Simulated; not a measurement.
Geometry relaxation of AlH2O2F3

System: AlH2O2F3.
Method: RKS r2SCAN/def2-SVP.

It belongs to a series of runs on one base structure; here: end point A relaxed. Figures and captions count atoms from 1; the log counts them from 0 in places.

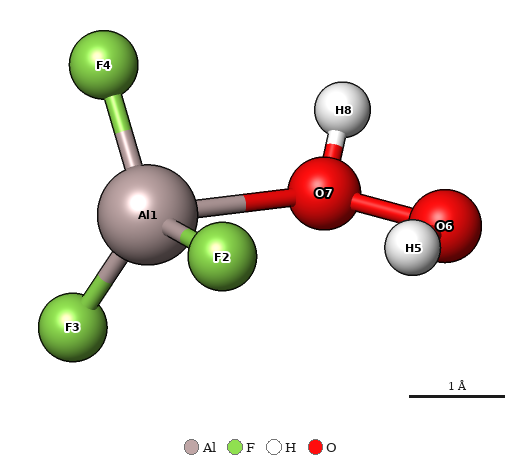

*The structure as given in the input (ball-and-stick view, seen at an oblique angle; atoms are numbered from 1 in the order of the input). Sticks mark near contacts.*

Bond lengths as drawn: Al–F 1.65 to 1.73 Å, Al–O 2.07 Å, H–O 0.97 to 0.98 Å and O–O 1.47 Å.

Results in brief

| quantity | value |
| --- | --- |
| outcome | converged |
| total energy | −18860.6455 eV |
| mean-field energy | −18860.6455 eV |
| largest force (length of the vector) at the end | 0.026 eV/Å |
| hardware | 2 threads of Arm Neoverse V1, 24 GiB of memory available, shared host |
| wall time | 30 s (CPU time 58 s) |
| peak memory | 0.16 GiB |

The input
```yaml
crystal:
  periodic: [false, false, false]
  atoms:
    - { symbol: Al, position_ang: [-1.164516, 0.015833, -0.233077] }
    - { symbol: F, position_ang: [-0.818654, -1.440375, 0.639632] }
    - { symbol: F, position_ang: [-1.625945, -0.118224, -1.81395] }
    - { symbol: F, position_ang: [-1.612262, 1.363167, 0.62519] }
    - { symbol: H, position_ang: [1.336862, -1.147721, 0.605812] }
    - { symbol: O, position_ang: [1.908047, -0.439799, 0.245861] }
    - { symbol: O, position_ang: [0.861578, 0.461843, -0.242244] }
    - { symbol: H, position_ang: [1.11499, 1.305176, 0.172777] }
basis:
  gaussian: { orbitals: def2-SVP }
hamiltonian:
  xc: r2scan
relax:
  f_tol: 0.03
  max_steps: 50
```

Launched with:
```bash
dft run input.yaml --threads 2 --pin off --max-ram 3072MiB --backend cpu --events-out ev --progress --plain --runs-dir out
```

Log
```
The last accepted step is kept in [file] (removed where the run ends without a failure and the disk answers)
Engine: dft, aarch64-unknown-linux-gnu
Functional definition: r2SCAN
  parameter k0 = 0.174
  parameter k1 = 0.065
  parameter a1 = 4.9479
  exchange = r2scan_x(k0 = k0, k1 = k1, a1 = a1)
  correlation = r2scan_c
1039 factors; their error is unknown
mean field evaluation 1: about -18853.8774 eV, gradient 6.5e1 eV
mean field evaluation 2: about -18842.0412 eV, gradient 1.1e2 eV
mean field evaluation 4: about -18860.4478 eV, gradient 3.8e0 eV
mean field evaluation 8: about -18860.4261 eV, gradient 9.3e-2 eV
mean field evaluation 16: about -18860.4261 eV, gradient 3.7e-5 eV
mean field -18860.42607950 eV, -693.1078743656 hartree, gradient 3.7e-5 eV, S^2 0.000000; 0 other end points of the search recorded, 0 dependent functions left out
the calculation of the forces begins
reference -18860.42609184 eV, -693.1078748192 hartree; 29, 29 occupied and 69, 69 virtual orbitals, 1039 factors
relax step   1: F+E_penalty+E_count = -18860.42607950 eV  Δ(F+E_penalty+E_count) = +0.000e0 eV  max|allowed force component| = 1.261e0 eV/Å  Δτ_max = 0.0000 Å  (27 SCF iters, accepted)
these checks for a lower state are left out or cut short: starts, cluster_reference, orbital_swaps, neighbouring_geometries, increment
1039 factors; their error is unknown
mean field -18860.59498258 eV, -693.1140814395 hartree, gradient 1.9e-5 eV, S^2 0.000000; 0 other end points of the search recorded, 0 dependent functions left out
the calculation of the forces begins
reference -18860.59499484 eV, -693.1140818901 hartree; 29, 29 occupied and 69, 69 virtual orbitals, 1039 factors
relax step   2: F+E_penalty+E_count = -18860.59498258 eV  Δ(F+E_penalty+E_count) = -1.689e-1 eV  max|allowed force component| = 6.951e-1 eV/Å  Δτ_max = 0.1950 Å  (33 SCF iters, accepted)
these checks for a lower state are left out or cut short: starts, cluster_reference, orbital_swaps, neighbouring_geometries, increment
1039 factors; their error is unknown
mean field -18860.61967920 eV, -693.1149890234 hartree, gradient 1.7e-5 eV, S^2 0.000000; 0 other end points of the search recorded, 0 dependent functions left out
the calculation of the forces begins
reference -18860.61969139 eV, -693.1149894714 hartree; 29, 29 occupied and 69, 69 virtual orbitals, 1039 factors
relax step   3: F+E_penalty+E_count = -18860.61967920 eV  Δ(F+E_penalty+E_count) = -2.470e-2 eV  max|allowed force component| = 3.353e-1 eV/Å  Δτ_max = 0.1442 Å  (30 SCF iters, accepted)
these checks for a lower state are left out or cut short: starts, cluster_reference, orbital_swaps, neighbouring_geometries, increment
1039 factors; their error is unknown
mean field evaluation 32: about -18860.6627 eV, gradient 3.0e0 eV
mean field -18860.64136525 eV, -693.1157859711 hartree, gradient 1.5e-5 eV, S^2 0.000000; 0 other end points of the search recorded, 0 dependent functions left out
the calculation of the forces begins
reference -18860.64137747 eV, -693.1157864202 hartree; 29, 29 occupied and 69, 69 virtual orbitals, 1039 factors
relax step   4: F+E_penalty+E_count = -18860.64136525 eV  Δ(F+E_penalty+E_count) = -2.169e-2 eV  max|allowed force component| = 1.407e-1 eV/Å  Δτ_max = 0.0591 Å  (29 SCF iters, accepted)
these checks for a lower state are left out or cut short: starts, cluster_reference, orbital_swaps, neighbouring_geometries, increment
1039 factors; their error is unknown
mean field -18860.64327486 eV, -693.1158561478 hartree, gradient 5.9e-6 eV, S^2 0.000000; 0 other end points of the search recorded, 0 dependent functions left out
the calculation of the forces begins
reference -18860.64328708 eV, -693.1158565971 hartree; 29, 29 occupied and 69, 69 virtual orbitals, 1039 factors
relax step   5: F+E_penalty+E_count = -18860.64327486 eV  Δ(F+E_penalty+E_count) = -1.910e-3 eV  max|allowed force component| = 8.836e-2 eV/Å  Δτ_max = 0.0156 Å  (29 SCF iters, accepted)
these checks for a lower state are left out or cut short: starts, cluster_reference, orbital_swaps, neighbouring_geometries, increment
1039 factors; their error is unknown
mean field -18860.64462795 eV, -693.1159058729 hartree, gradient 7.2e-6 eV, S^2 0.000000; 0 other end points of the search recorded, 0 dependent functions left out
the calculation of the forces begins
reference -18860.64464016 eV, -693.1159063219 hartree; 29, 29 occupied and 69, 69 virtual orbitals, 1039 factors
relax step   6: F+E_penalty+E_count = -18860.64462795 eV  Δ(F+E_penalty+E_count) = -1.353e-3 eV  max|allowed force component| = 1.312e-1 eV/Å  Δτ_max = 0.0493 Å  (29 SCF iters, accepted)
these checks for a lower state are left out or cut short: starts, cluster_reference, orbital_swaps, neighbouring_geometries, increment
1039 factors; their error is unknown
mean field -18860.64522063 eV, -693.1159276535 hartree, gradient 6.0e-6 eV, S^2 0.000000; 0 other end points of the search recorded, 0 dependent functions left out
the calculation of the forces begins
reference -18860.64523284 eV, -693.1159281024 hartree; 29, 29 occupied and 69, 69 virtual orbitals, 1039 factors
relax step   7: F+E_penalty+E_count = -18860.64522063 eV  Δ(F+E_penalty+E_count) = -5.927e-4 eV  max|allowed force component| = 9.503e-2 eV/Å  Δτ_max = 0.0192 Å  (29 SCF iters, accepted)
these checks for a lower state are left out or cut short: starts, cluster_reference, orbital_swaps, neighbouring_geometries, increment
1039 factors; their error is unknown
mean field evaluation 64: about -18860.6455 eV, gradient 1.3e-4 eV
mean field -18860.64548574 eV, -693.1159373962 hartree, gradient 2.6e-5 eV, S^2 0.000000; 0 other end points of the search recorded, 0 dependent functions left out
the calculation of the forces begins
reference -18860.64549795 eV, -693.1159378452 hartree; 29, 29 occupied and 69, 69 virtual orbitals, 1039 factors
relax step   8: F+E_penalty+E_count = -18860.64548574 eV  Δ(F+E_penalty+E_count) = -2.651e-4 eV  max|allowed force component| = 2.457e-2 eV/Å  Δτ_max = 0.0060 Å  (28 SCF iters, accepted)
```

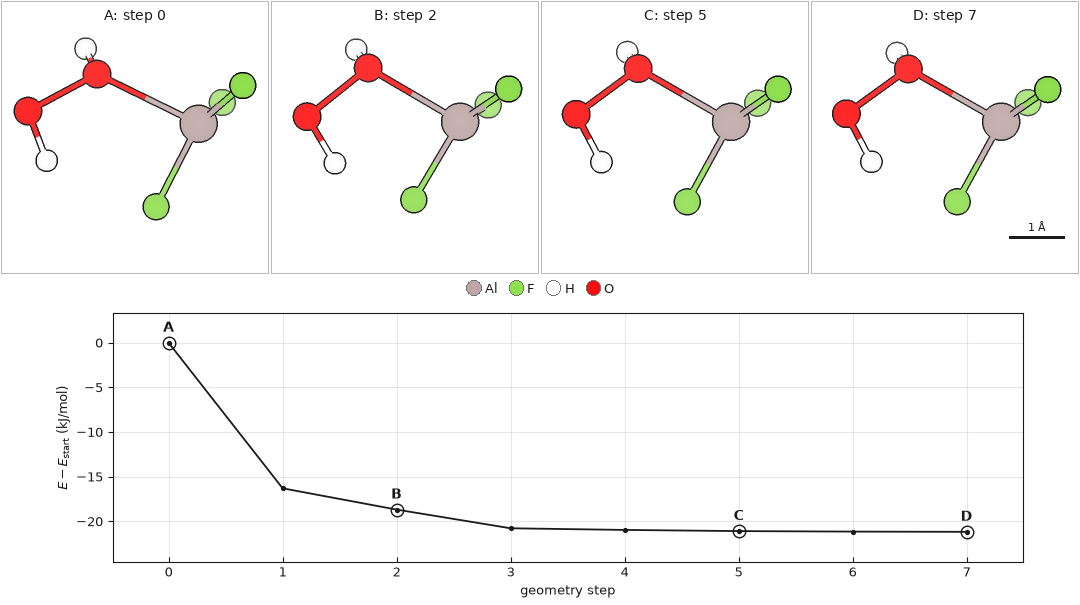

*Frames of the relaxation (ball-and-stick view, seen at a tilt) above the curves, on which the letters mark them (the first geometry is step 0 here and step 1 in the log).*

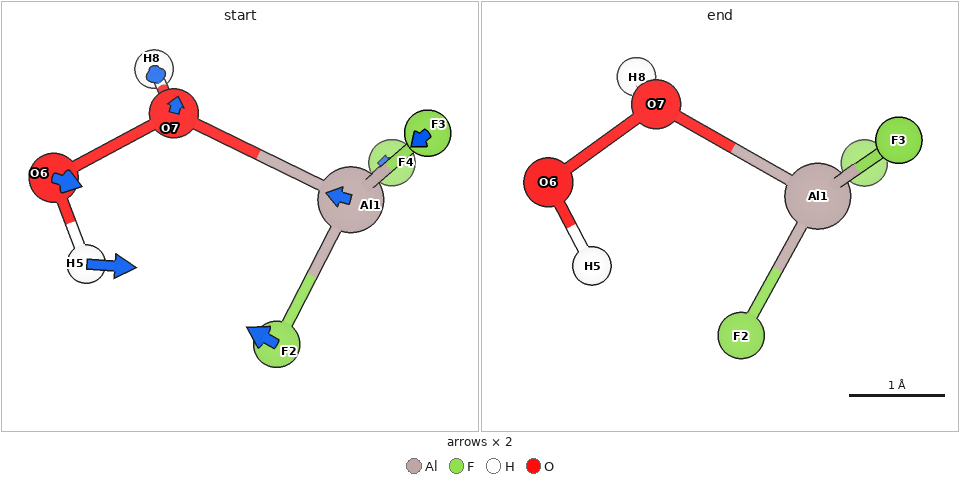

*Before (left) and after (right) the relaxation, at one scale (ball-and-stick view, seen at a tilt). The blue arrows give the displacements, magnified 2 times.*

The energy falls by 21.2 kJ/mol in 7 geometry steps. Largest force component: 1.3 eV/Å at the start, 0.025 eV/Å at the end. The atom that moves furthest after the best rigid fit is H5 (0.27 Å). By element the largest moves are H 0.27 Å, F 0.19 Å, O 0.18 Å, Al 0.14 Å. Among the contacts that change: Al1–O7 2.075 → 1.960 Å, Al1–F2 1.733 → 1.689 Å, O6–O7 1.465 → 1.449 Å, H5–O6 0.978 → 0.993 Å. Among the angles that change: Al1–O7–O6 124.3° → 112.7°, Al1–O7–H8 116.0° → 112.5°, O6–O7–H8 101.8° → 103.9°. (Atoms are counted from 1 in the order of the input.)

```
1039 factors; their error is unknown
mean field -18860.64548574 eV, -693.1159373962 hartree, gradient 2.6e-5 eV, S^2 0.000000; 1 other end points of the search recorded, 0 dependent functions left out
the calculation of the forces begins
reference -18860.64549795 eV, -693.1159378452 hartree; 29, 29 occupied and 69, 69 virtual orbitals, 1039 factors
Total energy: -18860.64549795 eV, -693.1159378452 hartree
Atom 0 at    -1.022000     0.015223    -0.229875 Å, force     0.000929     0.015806    -0.002010 eV/Å
Atom 1 at    -0.641322    -1.369011     0.659715 Å, force     0.003429    -0.014804     0.003073 eV/Å
Atom 2 at    -1.556855    -0.215506    -1.776596 Å, force     0.001372    -0.004571     0.003707 eV/Å
Atom 3 at    -1.532733     1.340132     0.633405 Å, force    -0.001618    -0.001813    -0.005328 eV/Å
Atom 4 at     1.072597    -1.117791     0.552752 Å, force    -0.003180    -0.004037     0.003751 eV/Å
Atom 5 at     1.753081    -0.498219     0.180028 Å, force    -0.002736    -0.001353    -0.003542 eV/Å
Atom 6 at     0.864870     0.541676    -0.298934 Å, force    -0.003937     0.024572     0.007816 eV/Å
Atom 7 at     1.062460     1.303395     0.279506 Å, force     0.005741    -0.013799    -0.007468 eV/Å
Dipole moment:     0.501887     0.194179     0.292903 e Å
```

Trajectory as extended XYZ (Å, eV, eV/Å), 8 frames, from step=1 to step=8
```
8
Properties=species:S:1:pos:R:3:forces:R:3 step=1 energy=-18860.42608
Al   -1.1645    0.0158   -0.2331    1.1051  -1.2608   0.8439
F    -0.8187   -1.4404    0.6396   -0.1531   1.1949  -0.7188
F    -1.6259   -0.1182   -1.8139    0.0013  -0.0073   0.0053
F    -1.6123    1.3632    0.6252    0.0257  -0.0005  -0.0156
H     1.3369   -1.1477    0.6058   -0.2774  -0.1466   0.0942
O     1.9080   -0.4398    0.2459   -0.6380   0.2864  -0.2398
O     0.8616    0.4618   -0.2422   -0.0147  -0.0849  -0.0143
H     1.1150    1.3052    0.1728   -0.0490   0.0189   0.0451
8
Properties=species:S:1:pos:R:3:forces:R:3 step=2 energy=-18860.59498
Al   -1.0859   -0.0022   -0.2245    0.6951  -0.3693   0.2902
F    -0.6964   -1.4278    0.6318   -0.0328   0.5838  -0.3469
F    -1.5998   -0.1571   -1.7884    0.0080  -0.0486   0.0361
F    -1.5572    1.3322    0.6419   -0.0439  -0.0116   0.0505
H     1.1446   -1.1324    0.5776   -0.1984  -0.0043   0.0308
O     1.7993   -0.4643    0.2648   -0.2335   0.1882  -0.1814
O     0.8757    0.5212   -0.2966   -0.0607  -0.2614   0.1543
H     1.1198    1.3304    0.1935   -0.1338  -0.0767  -0.0337
8
Properties=species:S:1:pos:R:3:forces:R:3 step=3 energy=-18860.61968
Al   -1.0040    0.0134   -0.2235   -0.1661   0.3353  -0.2335
F    -0.5685   -1.3804    0.6182   -0.3079  -0.2875   0.1813
F    -1.5699   -0.1836   -1.7657    0.0246  -0.0440   0.0536
F    -1.5519    1.3095    0.6632    0.0575  -0.0987   0.0057
H     1.0020   -1.1113    0.5754    0.0623  -0.0025  -0.0071
O     1.7202   -0.4999    0.2545    0.2725   0.1774  -0.1335
O     0.8765    0.5351   -0.3331    0.1102  -0.0591   0.2251
H     1.0956    1.3172    0.2110   -0.0532  -0.0209  -0.0916
8
Properties=species:S:1:pos:R:3:forces:R:3 step=4 energy=-18860.64136
Al   -1.0180    0.0118   -0.2248   -0.0281   0.0362  -0.0457
F    -0.6250   -1.3947    0.6281   -0.0278   0.0239   0.0011
F    -1.5724   -0.1799   -1.7705    0.0258  -0.0286   0.0029
F    -1.5506    1.3145    0.6574    0.0378  -0.0161   0.0252
H     1.0467   -1.1139    0.5725    0.1058   0.0247  -0.0078
O     1.7503   -0.4878    0.2470   -0.1407   0.0064  -0.0519
O     0.8747    0.5300   -0.3192    0.0624  -0.0746   0.0920
H     1.0944    1.3201    0.2094   -0.0352   0.0282  -0.0158
8
Properties=species:S:1:pos:R:3:forces:R:3 step=5 energy=-18860.64327
Al   -1.0232    0.0119   -0.2250    0.0166  -0.0190  -0.0140
F    -0.6343   -1.3928    0.6330   -0.0201   0.0401  -0.0136
F    -1.5672   -0.1822   -1.7739    0.0077  -0.0232   0.0006
F    -1.5443    1.3204    0.6546    0.0103   0.0011   0.0242
H     1.0618   -1.1178    0.5720    0.0235   0.0131  -0.0009
O     1.7535   -0.4877    0.2362   -0.0884   0.0372  -0.0515
O     0.8678    0.5284   -0.3121    0.0711  -0.0617   0.0504
H     1.0860    1.3197    0.2152   -0.0208   0.0122   0.0049
8
Properties=species:S:1:pos:R:3:forces:R:3 step=6 energy=-18860.64463
Al   -1.0203    0.0129   -0.2285    0.0026   0.0137  -0.0315
F    -0.6422   -1.3785    0.6502    0.0148  -0.0061   0.0059
F    -1.5610   -0.2014   -1.7754    0.0012  -0.0148  -0.0081
F    -1.5315    1.3316    0.6423    0.0046   0.0166   0.0153
H     1.0701   -1.1181    0.5635   -0.0318   0.0323  -0.0163
O     1.7526   -0.4941    0.2013    0.0150   0.0432  -0.0273
O     0.8698    0.5391   -0.3105   -0.0361  -0.1312   0.0220
H     1.0626    1.3083    0.2570    0.0297   0.0464   0.0400
8
Properties=species:S:1:pos:R:3:forces:R:3 step=7 energy=-18860.64522
Al   -1.0221    0.0132   -0.2295    0.0045   0.0228  -0.0188
F    -0.6440   -1.3723    0.6580    0.0142  -0.0158   0.0058
F    -1.5568   -0.2118   -1.7771   -0.0033  -0.0080   0.0042
F    -1.5275    1.3385    0.6359   -0.0075   0.0052   0.0004
H     1.0725   -1.1153    0.5559    0.0110  -0.0094   0.0026
O     1.7531   -0.4954    0.1838    0.0070  -0.0472   0.0134
O     0.8655    0.5393   -0.3024   -0.0181   0.0950   0.0319
H     1.0594    1.3037    0.2754   -0.0078  -0.0427  -0.0396
8
Properties=species:S:1:pos:R:3:forces:R:3 step=8 energy=-18860.64549
Al   -1.0220    0.0152   -0.2299    0.0009   0.0158  -0.0020
F    -0.6413   -1.3690    0.6597    0.0034  -0.0148   0.0031
F    -1.5569   -0.2155   -1.7766    0.0014  -0.0046   0.0037
F    -1.5327    1.3401    0.6334   -0.0016  -0.0018  -0.0053
H     1.0726   -1.1178    0.5528   -0.0032  -0.0040   0.0038
O     1.7531   -0.4982    0.1800   -0.0027  -0.0014  -0.0035
O     0.8649    0.5417   -0.2989   -0.0039   0.0246   0.0078
H     1.0625    1.3034    0.2795    0.0057  -0.0138  -0.0075
```
